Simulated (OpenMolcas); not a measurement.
Single-point calculation of H2O

The run: single-point calculation of H2O. Method and program: HF/3-21G, UHF (OpenMolcas 26.06).

The geometry comes from this level: PBE0-D4/def2-TZVP.

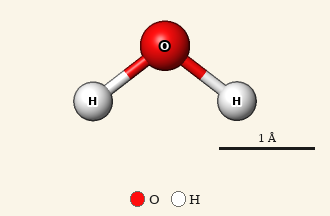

*The structure (ball-and-stick view, seen on its broad side).*

Bond lengths as drawn: H–O 0.96 Å.

**Input**
```
&gateway
baslib = $CurrDir
coord
3
angstrom
O       -0.302700       0.200200      -0.140600
H        0.466500       0.548400       0.315300
H       -0.163800      -0.748600      -0.174700
basis = 3-21G
group = NoSym
&seward
&scf
uhf
scramble = 0.25
prorbitals = 1 1
```

Machine: 1 thread of Arm Neoverse V1, 24 GiB of memory available, shared host.

Command:
```bash
export MOLCAS_MEM=1860
pymolcas step1.input > step1.log
```

**What the program printed**
```
--- Start Module: gateway ---

                                              &GATEWAY

                       available to each process: 1.9 GB of memory, 1 thread

 Basis Set     1 Label: O.3-21G
 Basis set is read from library:.
 basistype.tbl is not found

 Basis Set     2 Label: H.3-21G
 Basis set is read from library:.
 basistype.tbl is not found

++    Symmetry information:
      ---------------------

                    Character Table for C1

                             E
                    a        1  x, y, xy, Rz, z, xz, Ry, yz, Rx, I
--

++    Basis set information:
      ----------------------

      Basis set label: O.3-21G.........

      Electronic valence basis set:
      ------------------
      Associated Effective Charge   8.000000 au
      Associated Actual Charge      8.000000 au
      Nuclear Model: Point charge

      Shell  nPrim  nBasis  Cartesian Spherical Contaminant
         s       6       3        X
         p       3       2        X

      Basis set label: H.3-21G.........

      Electronic valence basis set:
      ------------------
      Associated Effective Charge   1.000000 au
      Associated Actual Charge      1.000000 au
      Nuclear Model: Point charge

      Shell  nPrim  nBasis  Cartesian Spherical Contaminant
         s       3       2        X
--

++    Molecular structure info:
      -------------------------

                    ************************************************
                    **** Cartesian Coordinates / bohr, angstrom ****
                    ************************************************

     Center  Label                x              y              z                     x              y              z
        1      O1              -0.572020       0.378323      -0.265695             -0.302700       0.200200      -0.140600
        2      H2               0.881557       1.036326       0.595831              0.466500       0.548400       0.315300
        3      H3              -0.309537      -1.414649      -0.330135             -0.163800      -0.748600      -0.174700

                    ***************************************
                    *    InterNuclear Distances / bohr    *
                    ***************************************

               1 O1            2 H2            3 H3
    1 O1       0.000000
    2 H2       1.813307        0.000000
    3 H3       1.813229        2.878089        0.000000

                    *******************************************
                    *    InterNuclear Distances / angstrom    *
                    *******************************************

               1 O1            2 H2            3 H3
    1 O1       0.000000
    2 H2       0.959561        0.000000
    3 H3       0.959519        1.523019        0.000000

                    **************************************
                    *    Valence Bond Angles / degree    *
                    **************************************
                          Atom centers                 Phi
                      2 H2       1 O1       3 H3       105.05
                      1 O1       2 H2       3 H3        37.47
                      1 O1       3 H3       2 H2        37.48
--

            Nuclear Potential Energy              9.17130075 au

--- Stop Module: gateway /rc=_RC_ALL_IS_WELL_ ---

--- Start Module: seward ---

                                              &SEWARD

                       available to each process: 1.9 GB of memory, 1 thread

               SEWARD will generate:
                  Multipole Moment integrals up to order  2
                  Kinetic Energy integrals
                  Nuclear Attraction integrals (point charge)
                  One-Electron Hamiltonian integrals
                  Velocity integrals
                  Orbital angular momentum around ( -0.4760   0.3148  -0.2211 )
                  Velocity quadrupole around ( -0.4760   0.3148  -0.2211 )
                  Two-Electron Repulsion integrals

                   Integrals are discarded if absolute value <: 1.00E-14
                   Integral cutoff threshold is set to       <: 1.00E-16

            Nuclear Potential Energy              9.17130075 au

      Basis set specifications :
      Symmetry species         a
      Basis functions           13

--- Stop Module: seward /rc=_RC_ALL_IS_WELL_ ---

--- Start Module: scf ---

                                                &SCF

                       available to each process: 1.9 GB of memory, 1 thread

++    Input section:
      --------------

      Header of the integral files:

      Cartesian coordinates in angstrom:
      -----------------------------------------------------
      No.  Label        X            Y            Z
      -----------------------------------------------------
       1   O1        -0.30270000   0.20020000  -0.14060000
       2   H2         0.46650000   0.54840000   0.31530000
       3   H3        -0.16380000  -0.74860000  -0.17470000
      -----------------------------------------------------
      Nuclear repulsion energy =    9.17130075
--

++    Orbital specifications:
      -----------------------

      Symmetry species               1
                                     a
      Frozen orbitals                0
      Occupied orbitals alpha        5
      Occupied orbitals beta         5
      Secondary orbitals alpha       8
      Secondary orbitals beta        8
      Deleted orbitals               0
      Total number of orbitals      13
      Number of basis functions     13
--

      Molecular charge                           0.000

++    Optimization specifications:
      ----------------------------

      SCF Algorithm: Conventional USCF
      D(i)-D(i-1) density differences are used
      Number of density matrices in core                 5
      Maximum number of NDDO SCF iterations            400
      Maximum number of HF SCF iterations              400
      Threshold for SCF energy change             1.00E-09
      Threshold for density matrix                1.00E-04
      Threshold for Fock matrix                   1.50E-04
      Threshold for linear dependence             1.00E-09
      Threshold at which DIIS is turned on        1.50E-01
      Maximum depth in the DIIS procedure                5
      Maximum depth in the BFGS Hessian update          30
      Threshold at which QNR/C2DIIS is turned on  7.50E-02
      Threshold for Norm(delta) (QNR/C2DIIS)      1.00E-03
      All orbitals punched on: UHFORB
--

      Input vectors read from INPORB
      Orbital file label: *Guess orbitals
      Start orbitals are scrambled in order to introduce symmetry breaking

++ Convergence information
                               UHF SCF        iterations: Energy and convergence statistics

Iter     Tot. SCF        One-elec.       Two-elec.     Energy      Max Dij or  Max Fij      DNorm      TNorm      AccCon     Time
         Energy          Energy          Energy        Change      Delta Norm                                                in Sec.
   1   -75.462893752  -122.677047287    38.042852783   0.00E+00    5.19E-01*   1.50E-01*    3.66E+00   2.90E+01   None         0.
   2   -75.082704845  -121.557356210    37.303350613   3.80E-01*   1.92E-01*   2.82E-01*    3.44E+00   2.88E+01   EDIIS        0.
   3   -75.575828081  -122.364367566    37.617238732  -4.93E-01*   9.91E-02*   4.33E-02*    7.80E-01   2.89E+01   EDIIS        0.
   4   -75.583572563  -122.688682313    37.933808998  -7.74E-03*   4.61E-02*   2.21E-02*    2.17E-01   2.90E+01   c2DIIS       0.
   5   -75.585083232  -122.527872496    37.771488511  -1.51E-03*   3.48E-02*   1.04E-02*    9.87E-02   2.89E+01   QNRc2DIIS    0.
   6   -75.585435510  -122.636599964    37.879863701  -3.52E-04*   2.59E-02*   5.63E-03*    5.59E-02   2.90E+01   QNRc2DIIS    0.
   7   -75.585574586  -122.613235585    37.856360247  -1.39E-04*   1.28E-02*   1.87E-03*    4.36E-02   2.89E+01   QNRc2DIIS    0.
   8   -75.585593819  -122.600572579    37.843678008  -1.92E-05*   4.33E-03*   5.94E-04*    2.13E-02   2.89E+01   QNRc2DIIS    0.
   9   -75.585595567  -122.600986811    37.844090491  -1.75E-06*   4.73E-04    7.98E-05     7.03E-03   2.89E+01   QNRc2DIIS    0.
  10   -75.585595597  -122.600787488    37.843891139  -2.98E-08*   1.11E-04    1.62E-05     7.63E-04   2.89E+01   QNRc2DIIS    0.
  11   -75.585595600  -122.600859196    37.843962843  -2.60E-09*   1.04E-04    8.26E-06     1.80E-04   2.89E+01   QNRc2DIIS    0.
  12   -75.585595601  -122.600856907    37.843960553  -1.07E-09*   9.55E-06    1.57E-06     1.48E-04   2.89E+01   QNRc2DIIS    0.
  13   -75.585595601  -122.600856821    37.843960467  -2.16E-11    5.17E-06    6.79E-07     1.42E-05   2.89E+01   QNRc2DIIS    0.

       Convergence after  13 Iterations
--

 *****************************************************************************************************************************
 *                                             SCF/KS-DFT Program, Final results                                             *
 *                                                       Final Results                                                       *
 *****************************************************************************************************************************

::    Total SCF energy                                -75.5855956010
      One-electron energy                            -122.6008568206
      Two-electron energy                              37.8439604674
      Nuclear repulsion energy                          9.1713007523
      Kinetic energy (interpolated)                    75.4574406588
      Virial theorem                                    1.0016983738
      Total spin, S(S+1)                               -0.0000000000
      Total spin, S                                    -0.0000000000
      Max non-diagonal density matrix element           0.0000032854
      Max non-diagonal Fock matrix element              0.0000006405

      All orbitals with orbital energies smaller than  E(LUMO)+0.5 are printed

++    Molecular orbitals:
      -------------------

      Title: UHF orbitals (alpha)

      Molecular orbitals for symmetry species 1: a

          Orbital            1         2         3         4         5         6         7
          Energy          -20.4281   -1.3277   -0.6853   -0.5362   -0.4792    0.2631    0.3616
          Occ. No.          1.0000    1.0000    1.0000    1.0000    1.0000    0.0000    0.0000

--

      All orbitals with orbital energies smaller than  E(LUMO)+0.5 are printed

++    Molecular orbitals:
      -------------------

      Title: UHF orbitals (beta)

      Molecular orbitals for symmetry species 1: a

          Orbital            1         2         3         4         5         6         7
          Energy          -20.4281   -1.3277   -0.6853   -0.5362   -0.4792    0.2631    0.3616
          Occ. No.          1.0000    1.0000    1.0000    1.0000    1.0000    0.0000    0.0000

--

++    Molecular charges:
      ------------------

      Mulliken charges per centre and basis function type
      ---------------------------------------------------

                            O1                      H2                      H3
                     alpha        beta       alpha        beta       alpha        beta
      1s           1.9442      1.9442      0.3179      0.3179      0.3179      0.3179
      2px          0.8180      0.8180      0.0000      0.0000      0.0000      0.0000
      2pz          0.9348      0.9348      0.0000      0.0000      0.0000      0.0000
      2py          0.6672      0.6672      0.0000      0.0000      0.0000      0.0000
      Total        4.3642      4.3642      0.3179      0.3179      0.3179      0.3179
      Total              8.7284                  0.6358                  0.6358

      Charge           -0.7284                  0.3642                  0.3642

      Total electronic charge=   10.000000

      Total            charge=   -0.000000
--

++    Molecular orbitals:
      -------------------

      Title: Natural orbitals

      Molecular orbitals for symmetry species 1: a

          Orbital            1         2         3         4         5         6         7         8         9        10
          Energy          -20.4281   -1.3277   -0.6853   -0.5362   -0.4792    0.2637    0.3630    1.1942    1.3026    1.7825
          Occ. No.          2.0000    2.0000    2.0000    2.0000    2.0000    0.0000    0.0000    0.0000    0.0000    0.0000

          Orbital           11        12        13
          Energy            1.8665    2.0171    3.1104
          Occ. No.          0.0000    0.0000    0.0000

--

++    Molecular properties:
      ---------------------

      Charge (e):
                      =   -0.0000
      Dipole Moment (debye):
      Origin of the operator (angstrom)=   -0.2519    0.1666   -0.1170
                   X=  1.8877E+00               Y= -1.2486E+00               Z=  8.7682E-01           Total=  2.4272E+00
      Quadrupole Moment (debye*angstrom):
      Origin of the operator (angstrom)=   -0.2519    0.1666   -0.1170
                  XX= -5.6010E+00              XY=  4.5849E-01              XZ=  7.1353E-01              YY= -4.5195E+00
                  YZ=  5.1298E-01              ZZ= -6.3785E+00
      In traceless form (debye*angstrom)
                  XX= -1.5198E-01              XY=  6.8774E-01              XZ=  1.0703E+00              YY=  1.4702E+00
                  YZ=  7.6947E-01              ZZ= -1.3183E+00
--

--- Stop Module: scf /rc=_RC_ALL_IS_WELL_ ---

.##################.
.# Happy landing! #.
.##################.

    Timing: Wall=1.68 User=1.17 System=0.48
```

**Results in brief**

```json
{"quantity": "outcome", "value": "converged"}
{"quantity": "total energy", "value": "−75.585596 hartree"}
{"quantity": "basis functions", "value": "13"}
{"quantity": "HOMO", "value": "−13.04 eV"}
{"quantity": "LUMO", "value": "7.16 eV"}
{"quantity": "dipole moment", "value": "2.43 debye"}
{"quantity": "wall time", "value": "2 s"}
{"quantity": "peak memory", "value": "0.37 GiB"}
```
